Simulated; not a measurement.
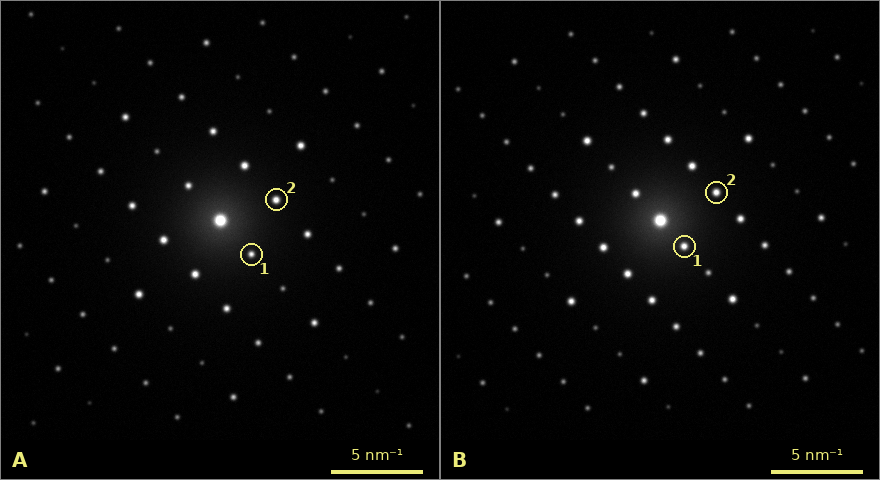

Kinematic electron diffraction patterns (120 kV, B = 0.5 Å², same scale) along [111] of the run's own cell, for the start and the end of one relaxation of Ca2F with DFT PBE, scalar-relativistic, plane waves, PAW. k mesh 12×12×10. The start is a generated model structure, and the relaxation ends in the nearest stationary point of its symmetry, not necessarily the ground state. Spot 1 is -1 1 0 and spot 2 is -1 0 1 in both.

Start structure:

```
CELL_PARAMETERS angstrom
4.47127 0.00000 0.00000
-2.23563 3.87223 0.00000
0.00000 0.00000 4.82778
ATOMIC_POSITIONS crystal
Ca 0.33333 0.66667 0.50000
Ca 0.66667 0.33333 0.50000
F 0.00000 0.00000 0.00000
```

> Which pattern belongs to the start structure, and which to the relaxed one?

A is the start: its cell gives d(1) = 3.872 Å, d(2) = 3.021 Å and an angle of 67.0°. B is the relaxed structure, with d(1) = 5.029 Å (+29.9 %), d(2) = 2.871 Å (-5.0 %) and 73.4°.

> Name reflections whose intensity changes strongly on relaxation.

4 -5 1 goes from 3.3 to 8.8 % of the strongest spot; 2 -2 0 goes from 6.2 to 14 % of the strongest spot; 3 -3 0 goes from 46 to 98 % of the strongest spot.

> What did the relaxation do to the structure and the energy?

The volume changed by +22.2 % to 34.05 Å³ an atom; the fractional coordinates hardly changed; the space group stayed P6/mmm (No. 191); the free energy fell by 920 meV an atom. Relaxed cell: a = 5.807 Å, b = 5.807 Å, c = 3.497 Å, α = 90.00°, β = 90.00°, γ = 120.00°.

Run time: the PBE cell relaxation behind this (3 atoms in its input) took 2.5 min on one thread of Arm Neoverse V2, with a peak memory of 0.46 GiB. Launch command: `dft run input.yaml --threads 1 --pin off --max-ram 2560MiB --backend cpu --events-out ev --progress --plain --runs-dir out`. The host was shared, and the program was a development build.
